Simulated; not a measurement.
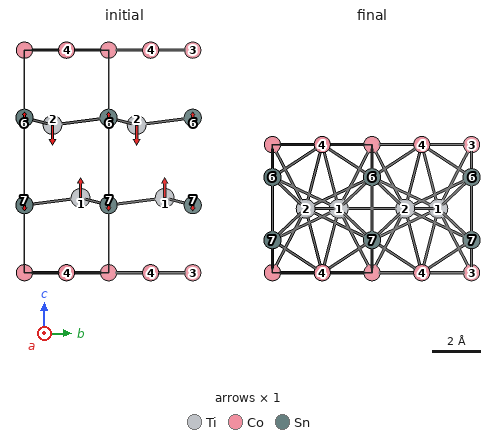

The structure of crystalline Ti$_{2}$Co$_{3}$Sn$_{2}$ (a generated structure, set up in P-3m1) (coarse preliminary run) before (left) and after (right) a relaxation, at one scale. The red arrows give the displacements (the part carried along by the change of the cell is left out), at their true length.

A ball-and-stick model of the cell of the calculation, repeated 1 × 2 × 1 with one cell outlined, seen along the a axis.

These are results of DFT PBE, scalar-relativistic, plane waves, PAW, not measurements.

The input:
```yaml
crystal:
  lattice:
    - [4.08521429, 0.0, 0.0]
    - [-2.04260714, 3.53789935, 0.0]
    - [0.0, 0.0, 9.35807467]
  atoms:
    - { symbol: Ti, position: [0.33333333, 0.66666667, 0.33614056] }
    - { symbol: Ti, position: [0.66666667, 0.33333333, 0.66385944] }
    - { symbol: Co, position: [0.5, 0.0, 0.0], spin: -3.0 }
    - { symbol: Co, position: [0.0, 0.5, 0.0], spin: 3.0 }
    - { symbol: Co, position: [0.5, 0.5, 0.0], spin: 3.0 }
    - { symbol: Sn, position: [0.0, 0.0, 0.69621591] }
    - { symbol: Sn, position: [0.0, 0.0, 0.30378409] }
basis:
  ecutwfc: 420
kpoints:
  mp_grid: { grid: [6, 6, 2] }
hamiltonian:
  xc: pbe
scf:
  occupations: { method: gaussian, width: 0.1 }
  lower_state_search: "off"
output:
  forces: true
  stress: true
  eigenvalues: true
  populations: true
magnetization:
  spin_polarized: true
relax:
  adjacent_minimum: "off"
  f_tol: 0.04
  max_steps: 70
  cell: { stress_tol: 0.4 }
```

Run as
```bash
dft run input.yaml --threads 4 --pin off --max-ram 8192MiB --backend cpu --events-out ev --progress --plain --runs-dir out
```

Q: What changed between the two?

A: The largest moves relative to the cell, 0.88 Å, are those of Ti1 and Ti2. Ti1 goes along +c. By element the largest moves are Ti 0.88 Å, Sn 0.27 Å. Co stays in place. The drawn cell changes as follows: a = b 4.085 → 4.833 Å (+18.3 %), c 9.358 → 5.387 Å (−42.4 %); the volume changes by −19.4 %. Some distances before and after: Ti1–Co3 6.323 → 3.033 Å, Sn6–Sn7 5.686 → 2.740 Å, Ti1–Ti2 3.869 → 2.790 Å, Sn6–Sn7 (another image) 3.672 → 2.647 Å. New bonds form: Co3–Sn6 (3.50 → 2.78 Å), Co3–Sn7 (3.50 → 2.78 Å), Co4–Sn6 (3.50 → 2.78 Å), Co4–Sn7 (3.50 → 2.78 Å). Among the angles between lasting bonds that change: Sn6–Ti2–Sn6 118.4° → 103.0°, Ti2–Sn6–Ti2 118.4° → 103.0°. The space group (tolerance 0.01 Å) goes from P-3m1 (No. 164) to P6/mmm (No. 191). The energy falls by 11.701 eV per cell of the calculation in 16 accepted moves (18 points after the start). Largest force component: 1.8 eV/Å at the start, 0.017 eV/Å at the end. Pressure: 28.37 GPa at the start and −0.10 GPa at the end. The SCF was repeated twice at an unchanged geometry on a basis and grid sized afresh for the cell, which shifted the energy by 0.254 eV per cell of the calculation at most. The program noted that the starting moments weren't kept. Cost: 6.3 min on 4 threads of AMD EPYC 7R43 64-Core Processor (Zen 3), on a shared host, peak memory 0.91 GiB.
